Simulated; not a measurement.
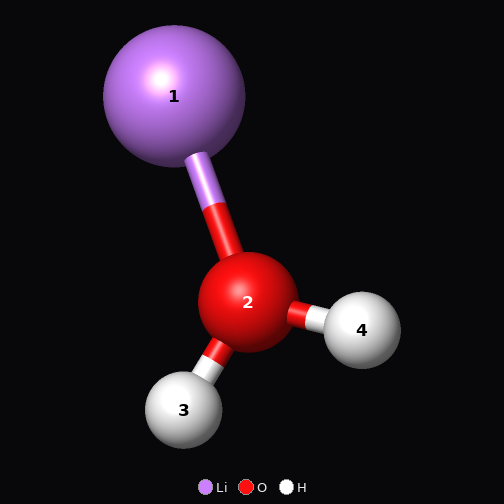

Numbered structure. The species has charge +1 and is a spin singlet. Computed geometry: PBE-D4/def2-SVP optimisation. No frequency run is at hand to confirm it as a minimum.

List the bonds and their lengths.

```
  bond  length (Å)
Li1–O2       1.821
 O2–H3       0.979
 O2–H4       0.979
```

Time and hardware: the calculation behind this (4 atoms in its input) took 13 s (wall time) on 2 threads of Arm Neoverse V1. The host was shared, so the time is rough. The program was a development build.
